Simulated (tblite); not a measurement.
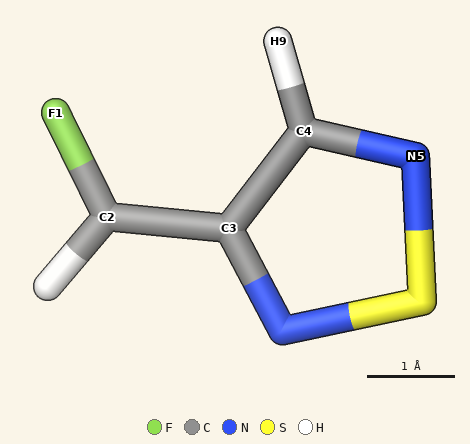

*The input geometry (stick view, seen at a tilt; atoms are numbered from 1 in the order of the input).*

Bond lengths as drawn: C–C 1.43 to 1.44 Å, C–F 1.33 Å, C–H 1.07 Å, C–N 1.33 Å and N–S 1.67 to 1.68 Å.

**Geometry relaxation of C₃H₂FN₂S**

System: C₃H₂FN₂S, multiplicity 2.
Method: GFN2-xTB geometry optimisation, gas phase (tblite 0.8.0).

It belongs to a series of runs on one base structure; here: H removed from sp3 C.

## Input file
```
{"job": {"kind": "relax", "xc": "GFN2-xTB", "basis": "xTB"}, "charge": 0, "multiplicity": 2}
F     -2.237500     0.554300     0.374500
C     -1.473600    -0.438300    -0.087100
C     -0.054100    -0.315300    -0.118500
C      0.633400     0.876100     0.292900
N      1.963300     0.832300     0.203500
S      2.287700    -0.683600    -0.434900
N      0.737600    -1.284900    -0.570500
H     -2.031900    -1.302700    -0.379100
H      0.188600     1.768000     0.694100
```

The first line tells a small driver script what to run in tblite; the rest is the geometry in Å.

Command:
```bash
OMP_NUM_THREADS=1 python <driver script> task.json out
```

## Output
```
step      E/eV     max force
  0    -576.62365    2.937
  1    -576.79950    1.317
  2    -576.83944    0.442
  3    -576.85143    0.243
  4    -576.85336    0.161
  5    -576.85501    0.153
  6    -576.85653    0.170
  7    -576.85735    0.092
  8    -576.85770    0.063
  9    -576.85792    0.064
 10    -576.85823    0.079
 11    -576.85859    0.078
 12    -576.85896    0.063
 13    -576.85930    0.057
 14    -576.85961    0.061
 15    -576.85984    0.060
 16    -576.85997    0.029
 17    -576.86003    0.023
 18    -576.86007    0.021
 19    -576.86010    0.021
 20    -576.86012    0.010
 21    -576.86012    0.009
```

## Trajectory as extended XYZ (Å, eV, eV/Å), 12 of the 22 frames kept, from step=0 to step=21
```
9
Properties=species:S:1:pos:R:3:forces:R:3 step=0 energy=-576.62365
F    -2.2375    0.5543    0.3745    0.1790   0.0410  -0.0110
C    -1.4736   -0.4383   -0.0871    1.5810   0.1930   0.0580
C    -0.0541   -0.3153   -0.1185   -2.4350   0.3880   0.1190
C     0.6334    0.8761    0.2929    1.8330   0.4570   0.2910
N     1.9633    0.8323    0.2035   -2.3630  -1.6260  -0.6290
S     2.2877   -0.6836   -0.4349   -0.3990  -0.1620   0.0000
N     0.7376   -1.2849   -0.5705    1.7680   0.9510   0.3030
H    -2.0319   -1.3027   -0.3791    0.0180  -0.2190  -0.1010
H     0.1886    1.7680    0.6941   -0.1810  -0.0240  -0.0310
9
Properties=species:S:1:pos:R:3:forces:R:3 step=2 energy=-576.83944
F    -2.2304    0.5536    0.3733    0.1930  -0.0020  -0.0290
C    -1.4539   -0.4379   -0.0858   -0.1110  -0.1450   0.0090
C    -0.0872   -0.3058   -0.1176    0.2480   0.3040   0.0150
C     0.6469    0.8861    0.3018   -0.2810  -0.2590   0.0150
N     1.9291    0.7955    0.1878   -0.1450  -0.3470  -0.1840
S     2.2787   -0.6913   -0.4364    0.0100  -0.1700  -0.0480
N     0.7719   -1.2571   -0.5606   -0.0060   0.4050   0.1760
H    -2.0274   -1.3040   -0.3805    0.1880   0.0060  -0.0280
H     0.1858    1.7670    0.6929   -0.0950   0.2070   0.0740
9
Properties=species:S:1:pos:R:3:forces:R:3 step=4 energy=-576.85336
F    -2.2229    0.5538    0.3722    0.0870   0.0190  -0.0080
C    -1.4527   -0.4416   -0.0849   -0.0210  -0.0260   0.0230
C    -0.0861   -0.2958   -0.1172    0.0090   0.0430   0.0030
C     0.6374    0.8825    0.3050    0.0870   0.0440   0.0320
N     1.9228    0.7812    0.1803   -0.0900   0.0230   0.0010
S     2.2790   -0.6978   -0.4382   -0.0360  -0.0320  -0.0020
N     0.7733   -1.2433   -0.5547   -0.1420  -0.0720  -0.0240
H    -2.0205   -1.3056   -0.3823    0.1130  -0.0760  -0.0510
H     0.1833    1.7725    0.6947   -0.0060   0.0770   0.0270
9
Properties=species:S:1:pos:R:3:forces:R:3 step=6 energy=-576.85653
F    -2.2155    0.5556    0.3716   -0.0150   0.0090   0.0010
C    -1.4512   -0.4437   -0.0830   -0.0540  -0.0120   0.0070
C    -0.0875   -0.2913   -0.1169    0.0280  -0.0360   0.0090
C     0.6367    0.8861    0.3087    0.0330   0.0060  -0.0230
N     1.9194    0.7795    0.1784    0.0310   0.0180   0.0160
S     2.2759   -0.7020   -0.4389   -0.1700  -0.0120   0.0030
N     0.7636   -1.2449   -0.5549    0.0370   0.0140  -0.0050
H    -2.0107   -1.3121   -0.3867    0.0870  -0.0160  -0.0200
H     0.1829    1.7787    0.6967    0.0230   0.0290   0.0110
9
Properties=species:S:1:pos:R:3:forces:R:3 step=8 energy=-576.85770
F    -2.2129    0.5569    0.3713   -0.0610  -0.0160  -0.0020
C    -1.4513   -0.4448   -0.0816   -0.0100   0.0190   0.0040
C    -0.0884   -0.2901   -0.1160   -0.0080   0.0040   0.0260
C     0.6370    0.8884    0.3095   -0.0070  -0.0040  -0.0220
N     1.9193    0.7793    0.1781    0.0180  -0.0100   0.0070
S     2.2683   -0.7047   -0.4393   -0.0090   0.0010  -0.0060
N     0.7593   -1.2452   -0.5553    0.0020   0.0220   0.0060
H    -2.0018   -1.3166   -0.3900    0.0360  -0.0010  -0.0060
H     0.1841    1.7828    0.6981    0.0390  -0.0150  -0.0070
9
Properties=species:S:1:pos:R:3:forces:R:3 step=10 energy=-576.85823
F    -2.2171    0.5560    0.3711   -0.0530  -0.0280  -0.0070
C    -1.4523   -0.4437   -0.0807    0.0140   0.0170   0.0040
C    -0.0894   -0.2893   -0.1136   -0.0190   0.0380   0.0060
C     0.6375    0.8890    0.3080    0.0120   0.0020   0.0150
N     1.9203    0.7787    0.1786   -0.0120  -0.0190  -0.0140
S     2.2648   -0.7055   -0.4399    0.0780  -0.0040  -0.0090
N     0.7576   -1.2441   -0.5550   -0.0410  -0.0060   0.0090
H    -1.9956   -1.3184   -0.3918    0.0020  -0.0050  -0.0030
H     0.1877    1.7834    0.6981    0.0190   0.0060  -0.0020
9
Properties=species:S:1:pos:R:3:forces:R:3 step=11 energy=-576.85859
F    -2.2220    0.5544    0.3707   -0.0420  -0.0340  -0.0090
C    -1.4531   -0.4425   -0.0800    0.0160   0.0060   0.0010
C    -0.0903   -0.2879   -0.1116   -0.0120   0.0430  -0.0130
C     0.6382    0.8894    0.3072    0.0260   0.0080   0.0390
N     1.9210    0.7777    0.1787   -0.0120  -0.0150  -0.0240
S     2.2636   -0.7062   -0.4406    0.0760  -0.0130  -0.0090
N     0.7557   -1.2431   -0.5545   -0.0400  -0.0180   0.0100
H    -1.9906   -1.3199   -0.3932   -0.0170  -0.0050   0.0000
H     0.1911    1.7840    0.6981    0.0040   0.0270   0.0060
9
Properties=species:S:1:pos:R:3:forces:R:3 step=13 energy=-576.85930
F    -2.2343    0.5493    0.3694   -0.0120  -0.0360  -0.0110
C    -1.4545   -0.4401   -0.0785    0.0030  -0.0210  -0.0100
C    -0.0921   -0.2830   -0.1085    0.0140   0.0160  -0.0300
C     0.6408    0.8909    0.3078    0.0320   0.0160   0.0450
N     1.9228    0.7749    0.1773    0.0210   0.0070  -0.0230
S     2.2628   -0.7089   -0.4425   -0.0200  -0.0220  -0.0010
N     0.7506   -1.2413   -0.5527    0.0040  -0.0100   0.0090
H    -1.9808   -1.3229   -0.3961   -0.0360   0.0030   0.0060
H     0.1984    1.7871    0.6986   -0.0060   0.0460   0.0150
9
Properties=species:S:1:pos:R:3:forces:R:3 step=15 energy=-576.85984
F    -2.2444    0.5429    0.3676    0.0120  -0.0200  -0.0070
C    -1.4550   -0.4396   -0.0781   -0.0040  -0.0230  -0.0150
C    -0.0928   -0.2781   -0.1078    0.0130  -0.0070   0.0030
C     0.6444    0.8931    0.3111    0.0050   0.0110  -0.0040
N     1.9256    0.7732    0.1748    0.0240   0.0140   0.0020
S     2.2615   -0.7123   -0.4440   -0.0590  -0.0070   0.0050
N     0.7469   -1.2405   -0.5507    0.0170   0.0170   0.0030
H    -1.9762   -1.3249   -0.3978   -0.0250   0.0010   0.0040
H     0.2037    1.7923    0.6998    0.0160   0.0130   0.0080
9
Properties=species:S:1:pos:R:3:forces:R:3 step=17 energy=-576.86003
F    -2.2468    0.5397    0.3666    0.0100  -0.0040  -0.0010
C    -1.4549   -0.4406   -0.0789   -0.0010  -0.0080  -0.0080
C    -0.0928   -0.2766   -0.1075   -0.0060   0.0000   0.0160
C     0.6460    0.8944    0.3121   -0.0060   0.0050  -0.0180
N     1.9272    0.7733    0.1741   -0.0040   0.0000   0.0070
S     2.2594   -0.7136   -0.4442    0.0030   0.0060   0.0040
N     0.7459   -1.2398   -0.5501   -0.0070   0.0100  -0.0010
H    -1.9766   -1.3257   -0.3981   -0.0110  -0.0080  -0.0020
H     0.2061    1.7946    0.7007    0.0230  -0.0020   0.0030
9
Properties=species:S:1:pos:R:3:forces:R:3 step=19 energy=-576.86010
F    -2.2472    0.5384    0.3663    0.0000   0.0040   0.0020
C    -1.4551   -0.4414   -0.0796   -0.0030   0.0000   0.0000
C    -0.0931   -0.2760   -0.1065   -0.0070   0.0010  -0.0010
C     0.6463    0.8952    0.3114   -0.0040   0.0000  -0.0020
N     1.9276    0.7734    0.1742   -0.0100  -0.0040  -0.0010
S     2.2585   -0.7137   -0.4440    0.0210   0.0040   0.0010
N     0.7452   -1.2389   -0.5498   -0.0040  -0.0040   0.0000
H    -1.9772   -1.3265   -0.3984   -0.0030  -0.0070  -0.0020
H     0.2085    1.7955    0.7012    0.0110   0.0060   0.0030
9
Properties=species:S:1:pos:R:3:forces:R:3 step=21 energy=-576.86012
F    -2.2476    0.5379    0.3662   -0.0020   0.0030   0.0020
C    -1.4555   -0.4417   -0.0798   -0.0030   0.0000   0.0010
C    -0.0935   -0.2758   -0.1062    0.0000  -0.0030  -0.0090
C     0.6462    0.8955    0.3111   -0.0030  -0.0020   0.0040
N     1.9274    0.7732    0.1742   -0.0020   0.0010  -0.0020
S     2.2589   -0.7136   -0.4439   -0.0010   0.0000   0.0010
N     0.7449   -1.2386   -0.5497    0.0060  -0.0040   0.0000
H    -1.9774   -1.3271   -0.3987    0.0010  -0.0010   0.0000
H     0.2102    1.7963    0.7016    0.0040   0.0060   0.0020
```

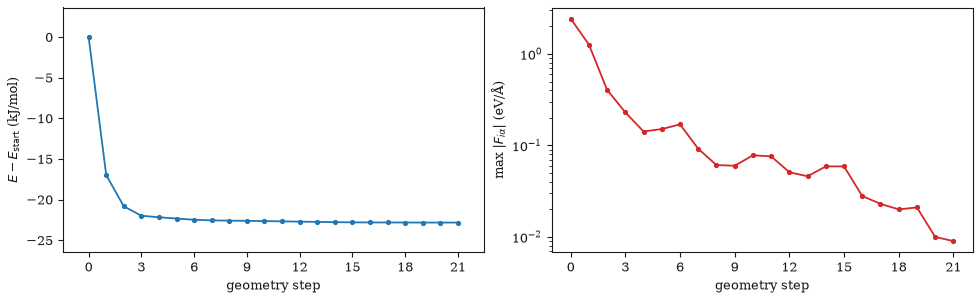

*Progress of the relaxation, step by step (steps are counted from 0).*

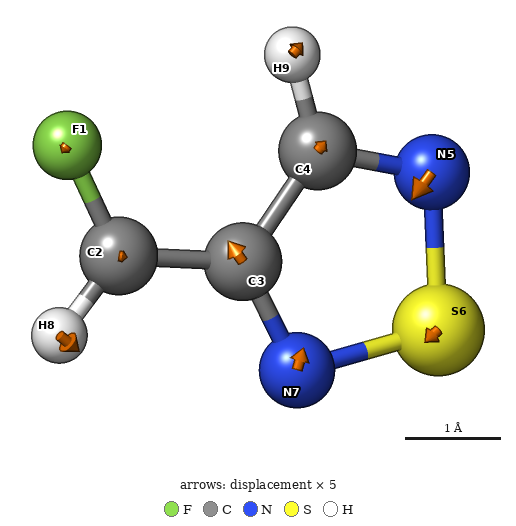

*The starting structure with the displacements as orange arrows, magnified 5 times (ball-and-stick view, seen at a tilt). The two geometries are laid on each other by the best rigid fit.*

The atom that moves furthest after the best rigid fit is N5 (0.075 Å). Largest moves by element: N 0.075 Å, H 0.063 Å, C 0.057 Å, S 0.042 Å, F 0.021 Å. Among the contacts that change: S6–N7 1.668 → 1.606 Å, C2–C3 1.425 → 1.372 Å, C4–N5 1.334 → 1.294 Å, N5–S6 1.677 → 1.644 Å. Among the angles that change: C4–N5–S6 104.4° → 109.0°, C3–N7–S6 105.2° → 109.3°, C2–C3–C4 122.8° → 126.9°. The energy falls by 22.8 kJ/mol in 21 geometry steps. Largest force component: 2.4 eV/Å at the start, 0.009 eV/Å at the end. (Atoms are counted from 1 in the order of the input.)

## Key numbers

| quantity | value |
| --- | --- |
| outcome | converged |
| total energy | −576.8601 eV |
| hardware | 1 CPU thread, shared host |
| peak memory | 0.17 GiB |

The GFN2-xTB geometry optimisation behind this (9 atoms in its input) took 0.1 s of wall time on one thread of Arm Neoverse V1. The machine was shared, so the time is rough.
